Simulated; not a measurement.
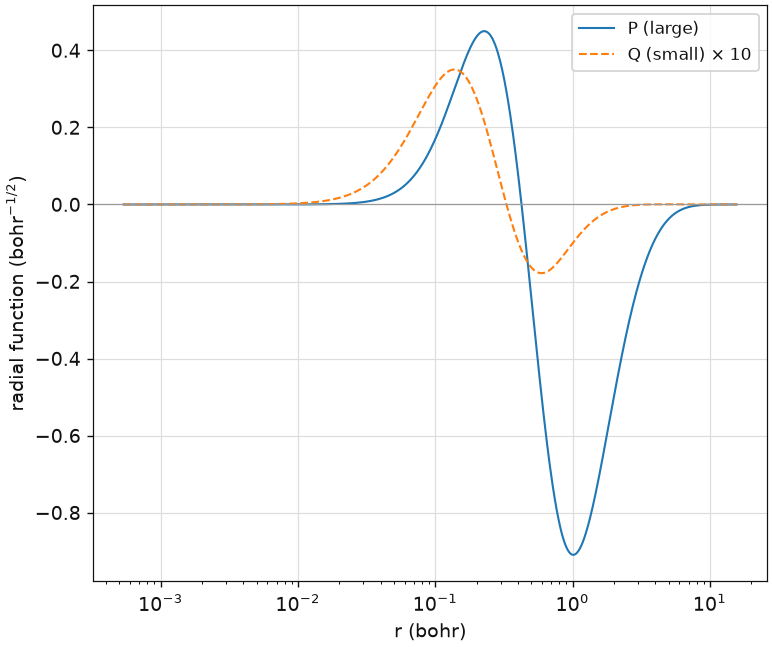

The Np⁺ ion; electrons: [Rn] 5f4 7s1 7p1 (5f5/2: 4, 7p1/2: 1). The calculation used the in-house radial solver at this level: Dirac Kohn-Sham, BLYP, spin-unpolarised, spherical densities, finite nucleus.

The plot shows the large and small radial components of one occupied spinor.

Question: Which spinor (n, l, j) is it?

Answer: It is 5f5/2. The spinor has κ = 3: the large component has l = 3 and 1 radial node (r = 0.425 bohr), the small one has l = 2. The small component carries 0.033 % of the norm; ⟨r⟩ = 1.37 bohr and the eigenvalue is −12.6 eV. The nodes of P give n − l − 1 and its extent picks the shell; Q has as many nodes as P for κ < 0 and one more for κ > 0.

The run behind this took 0.27 s on one thread (processor not recorded).
